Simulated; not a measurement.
# CH6GaNO: the cost of one run

The runs use an electronic-structure code, Gaussian basis; PBE0-D4/def2-SVP.

17 further runs of the same task are left out: 1 that didn't finish, 16 set aside as unsound or not needed.

## 1. The starting structure

The first end: 10 atoms, charge 0, spin multiplicity 1.

Atoms are counted from 1 here; the program's logs count them from 0.

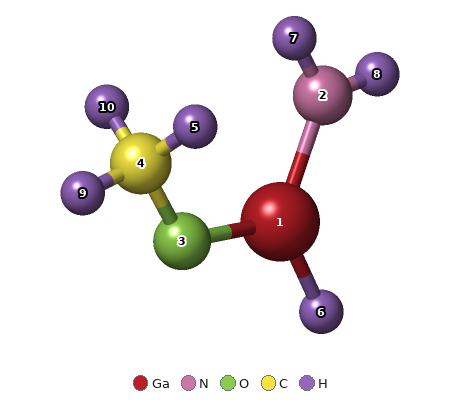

Start geometry, drawn with gallium red, nitrogen pink, oxygen green, carbon yellow, hydrogen purple; atoms are numbered from 1 in the order of the file.

Geometry (Å):

```
Ga    0.2948    0.3466    1.2890
N     1.6257   -0.5794    0.4811
O    -1.1561    0.6500    0.2910
C    -1.2570    0.1997   -1.0322
H    -0.4787    0.6238   -1.6818
H     0.3205    0.8795    2.7390
H     1.5808   -0.9148   -0.4656
H     2.4948   -0.8173    0.9259
H    -2.2266    0.5068   -1.4367
H    -1.1982   -0.8949   -1.1097
```

The second end:

```xyz
10
charge 0, multiplicity 1
Ga   -0.1100    0.8080    0.6647
N     1.4400   -0.4326   -0.0573
O    -1.2844   -0.6898    0.4810
C    -1.5192    0.2762   -0.5290
H     1.8555   -0.1864   -0.9472
H     0.3997    1.4040    1.9973
H     0.8341   -1.2454   -0.1763
H     2.1784   -0.6618    0.5974
H    -2.4903    0.7763   -0.4768
H    -1.3037   -0.0485   -1.5536
```

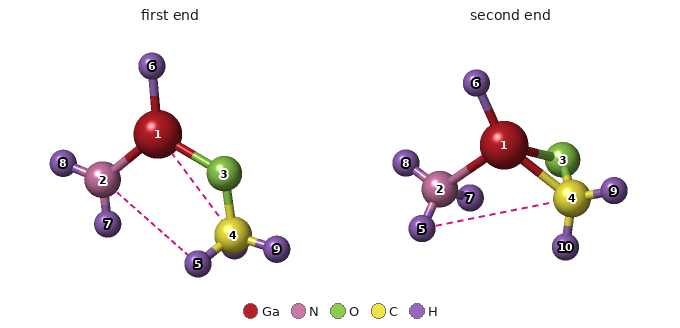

The two ends; dashed lines mark the contacts followed along the path.

## 2. The band at PBE0-D4/def2-SVP

neb/in.yaml

```yaml
crystal:
  periodic: [false, false, false]
  atoms:
    - {symbol: Ga, position_ang: [0.294824, 0.346609, 1.288965]}
    - {symbol: N, position_ang: [1.625665, -0.579432, 0.481079]}
    - {symbol: O, position_ang: [-1.156114, 0.649981, 0.291015]}
    - {symbol: C, position_ang: [-1.256996, 0.199686, -1.032187]}
    - {symbol: H, position_ang: [-0.478657, 0.623794, -1.681769]}
    - {symbol: H, position_ang: [0.320504, 0.879542, 2.739031]}
    - {symbol: H, position_ang: [1.580805, -0.914764, -0.465600]}
    - {symbol: H, position_ang: [2.494780, -0.817269, 0.925922]}
    - {symbol: H, position_ang: [-2.226599, 0.506758, -1.436733]}
    - {symbol: H, position_ang: [-1.198212, -0.894906, -1.109721]}
basis:
  gaussian: {orbitals: def2-SVP}
hamiltonian: {xc: pbe0, dispersion: d4}
neb:
  images: 5
  climbing: true
  max_iterations: 40
  initial_path: idpp
  final_atoms:
    - {symbol: Ga, position_ang: [-0.110035, 0.808049, 0.664657]}
    - {symbol: N, position_ang: [1.439992, -0.432621, -0.057319]}
    - {symbol: O, position_ang: [-1.284390, -0.689837, 0.480989]}
    - {symbol: C, position_ang: [-1.519247, 0.276233, -0.529021]}
    - {symbol: H, position_ang: [1.855475, -0.186404, -0.947226]}
    - {symbol: H, position_ang: [0.399669, 1.404042, 1.997307]}
    - {symbol: H, position_ang: [0.834149, -1.245438, -0.176321]}
    - {symbol: H, position_ang: [2.178404, -0.661817, 0.597371]}
    - {symbol: H, position_ang: [-2.490335, 0.776296, -0.476792]}
    - {symbol: H, position_ang: [-1.303682, -0.048504, -1.553647]}
```

The run is started by

```
$ dft run in.yaml --threads 4 --pin off --events-out ev --progress --plain --max-ram 9574MiB
```

**Question.** How long does this run take on 4 threads of Arm Neoverse V1, shared host?

About 3 min.
